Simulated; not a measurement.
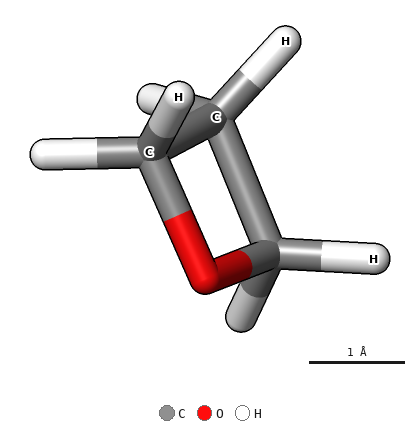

*The structure (stick view, seen at a tilt).*

Run report: C3H6O, frequency calculation

System: C3H6O.
Method: HF/STO-3G, RHF.

The geometry was optimised with HF/STO-3G. Figures and captions count atoms from 1; the log counts them from 0 in places.

### Input file
```yaml
crystal:
  periodic: [false, false, false]
  atoms:
    - {symbol: C, position_ang: [-0.599600, 0.518226, -0.073529]}
    - {symbol: C, position_ang: [-0.426929, -1.013709, 0.061976]}
    - {symbol: O, position_ang: [1.022828, -0.884056, 0.124321]}
    - {symbol: C, position_ang: [0.945433, 0.565572, 0.001512]}
    - {symbol: H, position_ang: [-1.024830, 0.851691, -1.015166]}
    - {symbol: H, position_ang: [-1.115395, 0.998069, 0.752548]}
    - {symbol: H, position_ang: [-0.847220, -1.453871, 0.971844]}
    - {symbol: H, position_ang: [-0.757955, -1.600825, -0.800550]}
    - {symbol: H, position_ang: [1.356452, 1.082060, 0.874752]}
    - {symbol: H, position_ang: [1.447227, 0.936843, -0.897708]}
basis:
  gaussian: {orbitals: STO-3G}
hamiltonian: {xc: hf}
phonons: {temperatures: {t_min: 298.15, t_max: 298.15, t_step: 1}}
```

Run as:
```bash
dft run in.yaml --threads 1 --pin off --max-ram 3480MiB --events-out events.jsonl --progress --plain --runs-dir runs
```

### Log
```
Functional definition: HF
  name "HF"
  exchange = exact_x
  correlation = 0
404 factors; integrals over basis functions are off by at most 7.5e-6 eV
mean field evaluation 1: about -5155.0190 eV, gradient 2.5e1 eV
mean field evaluation 2: about -5155.2162 eV, gradient 2.5e1 eV
mean field evaluation 4: about -5157.4596 eV, gradient 1.5e0 eV
mean field evaluation 8: about -5157.4699 eV, gradient 2.5e-5 eV
mean field -5157.46988398 eV, -189.5335223775 hartree, gradient 6.5e-5 eV, S^2 0.000000; 0 other end points of the search recorded, 0 dependent functions left out
the calculation of the forces begins
reference -5157.46988398 eV, -189.5335223775 hartree; 16, 16 occupied and 10, 10 virtual orbitals, 404 factors
these checks for a lower state are left out or cut short: stability, starts, cluster_reference, orbital_swaps, neighbouring_geometries, increment
404 factors; integrals over basis functions are off by at most 7.5e-6 eV
mean field evaluation 16: about -5157.4696 eV, gradient 9.6e-7 eV
mean field -5157.46961131 eV, -189.5335123571 hartree, gradient 1.6e-6 eV, S^2 0.000000; 0 other end points of the search recorded, 0 dependent functions left out
[... from here on the field's lines of each further geometry are left out, up to the last ...]
the calculation of the forces begins
reference -5157.46978699 eV, -189.5335188133 hartree; 16, 16 occupied and 10, 10 virtual orbitals, 404 factors
these checks for a lower state are left out or cut short: stability, starts, cluster_reference, orbital_swaps, neighbouring_geometries, increment
404 factors; integrals over basis functions are off by at most 7.5e-6 eV
mean field evaluation 256: about -5157.4698 eV, gradient 1.6e-6 eV
mean field -5157.46978754 eV, -189.5335188335 hartree, gradient 1.6e-6 eV, S^2 0.000000; 0 other end points of the search recorded, 0 dependent functions left out
the calculation of the forces begins
reference -5157.46978754 eV, -189.5335188335 hartree; 16, 16 occupied and 10, 10 virtual orbitals, 404 factors
Total energy: -5157.46988398 eV, -189.5335223775 hartree
Atom 0 at    -0.599600     0.518226    -0.073529 Å, force     0.000318    -0.000279    -0.000056 eV/Å
Atom 1 at    -0.426929    -1.013709     0.061976 Å, force    -0.000168     0.000148    -0.000038 eV/Å
Atom 2 at     1.022828    -0.884056     0.124321 Å, force     0.000001     0.000009     0.000245 eV/Å
Atom 3 at     0.945433     0.565572     0.001512 Å, force    -0.000172     0.000144    -0.000038 eV/Å
Atom 4 at    -1.024830     0.851691    -1.015166 Å, force    -0.000192     0.000173     0.000156 eV/Å
Atom 5 at    -1.115395     0.998069     0.752548 Å, force    -0.000097     0.000083    -0.000025 eV/Å
Atom 6 at    -0.847220    -1.453871     0.971844 Å, force    -0.000024    -0.000171    -0.000112 eV/Å
Atom 7 at    -0.757955    -1.600825    -0.800550 Å, force     0.000194     0.000050    -0.000011 eV/Å
Atom 8 at     1.356452     1.082060     0.874752 Å, force     0.000162     0.000042    -0.000120 eV/Å
Atom 9 at     1.447227     0.936843    -0.897708 Å, force    -0.000023    -0.000200    -0.000001 eV/Å
Dipole moment:    -0.257092     0.222213    -0.031198 e Å
Vibrations: 157.02 885.76 968.12 969.72 1143.81 1146.48 1258.05 1286.30 1298.70 1349.45 1412.45 1438.00 1531.18 1556.40 1651.05 1796.86 1811.48 1838.22 3566.39 3570.79 3631.13 3688.37 3691.12 3761.63 cm⁻¹, zero-point energy 2.814968 eV
```

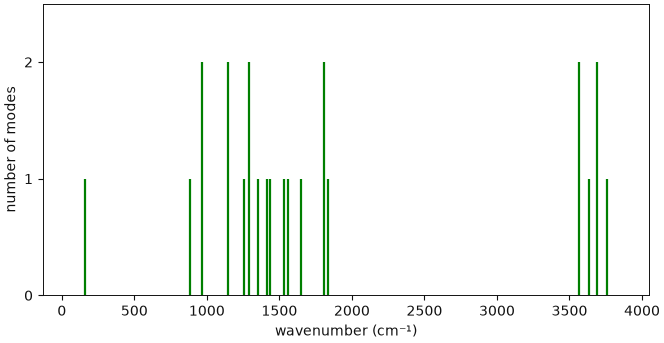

*Harmonic vibrational wavenumbers from the force constants; neighbouring modes closer than 16 cm⁻¹ are counted in one stick.*

24 modes from 157 to 3762 cm⁻¹, none imaginary.

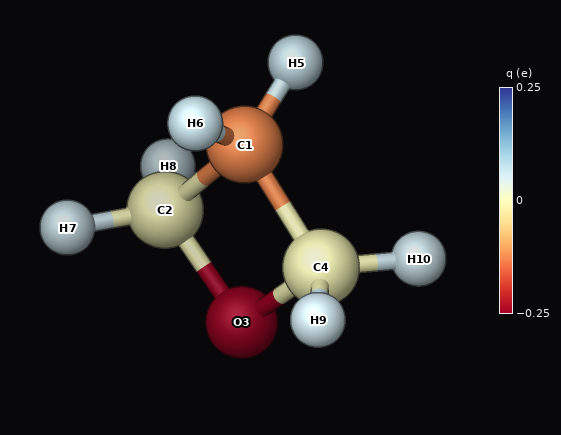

*Mulliken charges, as the colour of each atom (ball-and-stick view, seen at a tilt; atoms are numbered from 1 in the order of the input).*

By element: C −0.12 to 0.00, O −0.24 and H +0.06 to +0.07 e.

### Results in brief

| quantity | value |
| --- | --- |
| outcome | converged |
| total energy | −189.533522 hartree |
| basis functions | 26 |
| largest force | 0.000 eV/Å |
| zero-point energy | 0.103448 hartree |
| dipole moment | 1.64 D |
| wavenumbers, lowest and highest | 157 and 3762 cm⁻¹ |
| hardware | 1 thread of Arm Neoverse V1, 24 GiB of memory available, shared host |
| wall time | 14 s |
| peak memory | 0.082 GiB |
